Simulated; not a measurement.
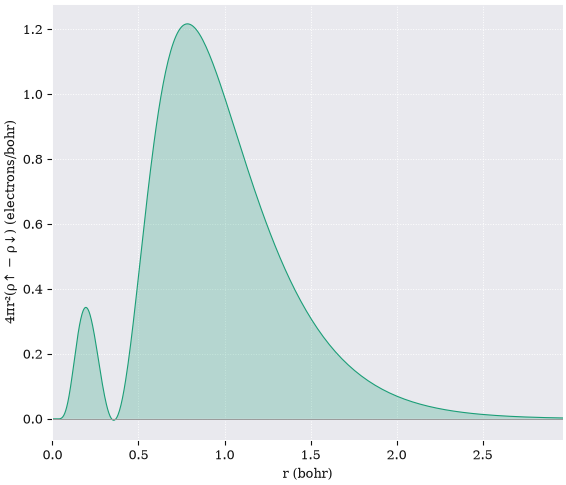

The nobelium ion No³⁺; electrons: [Rn] 5f13 (high spin). Level of theory: scalar-relativistic Kohn-Sham, PBEsol, spin-polarised, spherical densities, finite nucleus. Computed with the in-house radial solver.

The plot shows the radial spin density.

**Describe it and give its main numbers.**

The curve integrates to 1 unpaired electron, held by 5f (+1). Its largest value, 1.22 electrons/bohr, lies near r = 0.78 bohr. Regions of the opposite sign are negligible.

The run behind this needed 0.4 s of wall time on one thread (processor not recorded).
